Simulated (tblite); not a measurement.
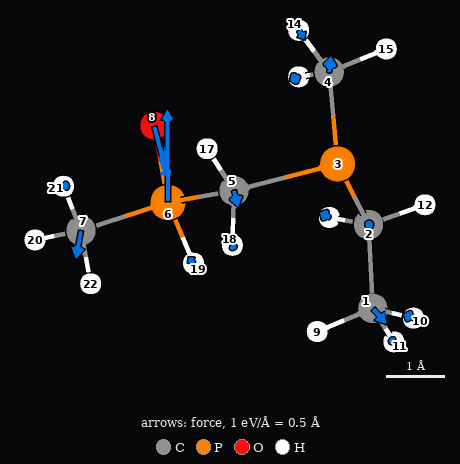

Starting geometry of C₅H₁₄OP₂ with the computed forces as blue arrows. The picture is a ball-and-stick view, seen face on.

The calculation used GFN2-xTB geometry optimisation, gas phase in tblite 0.8.0. 

> Is this structure relaxed? If not, where do the atoms go?

It isn't relaxed: the largest force vector, on a P atom, is 3.34 eV/Å. The final displacements have little in common with the starting forces (cosine between the two patterns 0.15). Over 90 geometry steps the energy falls by 7.74 kcal/mol. The largest move after the best rigid fit is that of the O atom, 0.57 Å. By element the largest moves are O 0.57 Å, H 0.50 Å, P 0.21 Å, C 0.16 Å. Some distances before and after: O–P 1.504 → 1.466 Å, C–P 1.857 → 1.829 Å, C–H 1.079 → 1.095 Å, C–H 1.105 → 1.089 Å. Among the angles between lasting bonds that change: C–P–O 109.3° → 116.9°, C–P–H 109.5° → 102.0°, P–C–P 125.6° → 119.0°. Cost: 0.78 s on 1 thread of Arm Neoverse V1, with other jobs on the host.
